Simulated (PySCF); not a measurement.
# From one method to the next for Cl2PtS (triplet)

Aim: see what other levels and later steps give for Cl2PtS (triplet).

Program: PySCF 2.14.0. Level of theory: method and basis as typed in the scripts. These are calculated values, not measurements.

3 further runs of the same task are left out: 1 for a known fault of the program, 2 that didn't finish.

**1. The system as given**

Cl2PtS (triplet): 4 atoms, charge 0, spin multiplicity 3.

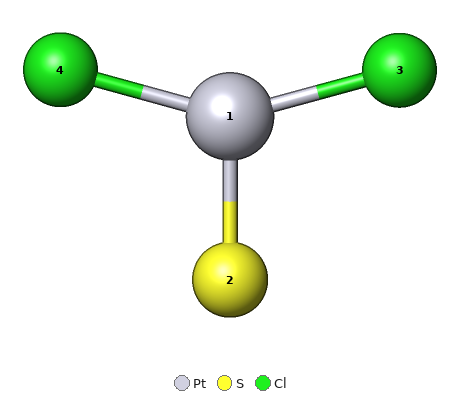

Start geometry, drawn with platinum light grey, sulfur yellow, chlorine green; atoms are numbered from 1 in the order of the file.

**2. Base script**

Input file input.py:

```python
from pyscf import gto, scf, mp

mol = gto.M(
    atom='Pt 0.0425 0.0736 -0.001; S -1.0174 -1.7622 0.0229; Cl 2.244 -0.5021 -0.0077; Cl -1.5569 1.6923 -0.0077',
    basis='crenbl',
    ecp={'Pt': 'crenbl', 'S': 'crenbl', 'Cl': 'crenbl'},
    charge=0,
    spin=2,
    symmetry=True,
    verbose=3,
)
mf = scf.UHF(mol)
mf.level_shift = 0.3
mf = mf.newton()
mf.kernel()
mp.MP2(mf).kernel()
mf.dip_moment()
print('orbital energies (hartree):', [e[max(0, n-3):n+3].round(4) for e, n in zip(mf.mo_energy, mol.nelec)])
```

On the command line:

```sh
> OMP_NUM_THREADS=1 python input.py
```

Output:

```text
WARN: HOMO -0.509836106011829 >= LUMO -0.523055010857765

converged SCF energy = -158.172513304587  <S^2> = 2.022533  2S+1 = 3.0149846
E(UMP2) = -158.56814430531  E_corr = -0.395631000722854
E(SCS-UMP2) = -158.541408176969  E_corr = -0.368894872381683
Dipole moment(X, Y, Z, Debye): -1.96352, -3.40163,  0.04401
orbital energies (hartree): [array([-0.4411, -0.409 , -0.4074, -0.0318,  0.1086,  0.2593]), array([-0.4493, -0.4052, -0.4034, -0.0706, -0.0637, -0.0222])]
```

Run time: 9.7 s. Hardware: 1 thread of Arm Neoverse N1, shared host; peak memory 0.25 GiB.

It gives: E(SCF) = -158.172513 Eh, E(MP2) − E(SCF) = -0.39563 Eh, ⟨S²⟩ = 2.023, μ = 3.93 D (of the SCF density).

No search for the lowest state was made; open d or f shells can end in a higher solution. The triplet is typed in the script; nothing here shows that it is the ground state.

**3. SCF alone**

Edit 1 changes step after the SCF: mp2 → none.

Edit input.py of step 2 so:

```diff
@@ -1,2 +1,2 @@
-from pyscf import gto, scf, mp
+from pyscf import gto, scf
 
@@ -15,3 +15,2 @@
 mf.kernel()
-mp.MP2(mf).kernel()
 mf.dip_moment()
```

On the command line:

```sh
> OMP_NUM_THREADS=1 python input.py
```

Output:

```text
WARN: HOMO -0.509836106011829 >= LUMO -0.523055010857765

converged SCF energy = -158.172513304587  <S^2> = 2.022533  2S+1 = 3.0149846
Dipole moment(X, Y, Z, Debye): -1.96352, -3.40163,  0.04401
orbital energies (hartree): [array([-0.4411, -0.409 , -0.4074, -0.0318,  0.1086,  0.2593]), array([-0.4493, -0.4052, -0.4034, -0.0706, -0.0637, -0.0222])]
```

Run time: 7.8 s. Hardware: 1 thread of Arm Neoverse N1, shared host.

This run: E(SCF) = -158.172513 Eh (no change), ⟨S²⟩ = 2.023, μ = 3.93 D.

**4. RHF**

Edit 2 changes SCF type: UHF → RHF.

Edit input.py of step 2 so:

```diff
@@ -11,3 +11,3 @@
 )
-mf = scf.UHF(mol)
+mf = scf.RHF(mol)
 mf.level_shift = 0.3
@@ -17,2 +17,2 @@
 mf.dip_moment()
-print('orbital energies (hartree):', [e[max(0, n-3):n+3].round(4) for e, n in zip(mf.mo_energy, mol.nelec)])
+print('orbital energies (hartree):', mf.mo_energy[..., max(0, mol.nelec[1]-3):mol.nelec[0]+3].round(4))
```

On the command line:

```sh
> OMP_NUM_THREADS=1 python input.py
```

Output:

```text
converged SCF energy = -158.166801411985

WARN: RMP2 method does not support ROHF method. ROHF object is converted to UHF object and UMP2 method is called.

E(UMP2) = -158.56183876617  E_corr = -0.395037354185323
E(SCS-UMP2) = -158.535961687859  E_corr = -0.369160275874557
Dipole moment(X, Y, Z, Debye): -2.02382, -3.50600,  0.04537
orbital energies (hartree): [-0.4522 -0.4151 -0.405  -0.2924 -0.2848 -0.0257  0.1116  0.2639]
```

Run time: 8.2 s. Hardware: 1 thread of Arm Neoverse N1, shared host.

Result: E(SCF) = -158.166801 Eh (+0.1554 eV from the base), E(MP2) − E(SCF) = -0.39504 Eh, μ = 4.05 D (of the SCF density).

On these ROHF orbitals the MP2 class gives a UMP2 expression without the singles term, not ROMP2.

**5. All runs together**

```tsv
run	E(SCF) (hartree)	from base (eV)	SCF dipole (D)	after the SCF
base	-158.172513	0	3.93	MP2 correlation -10.766 eV
SCF alone	-158.172513	0.0000	3.93	n/a
RHF	-158.166801	+0.1554	4.05	MP2 correlation -10.750 eV
```

Wall time on 1 thread of Arm Neoverse N1, shared host, start-up included: base 9.7 s; SCF alone 7.8 s; RHF 8.2 s.

In words: Total energies from different bases, Hamiltonians or methods carry different errors, so properties are taken as differences within one set-up.
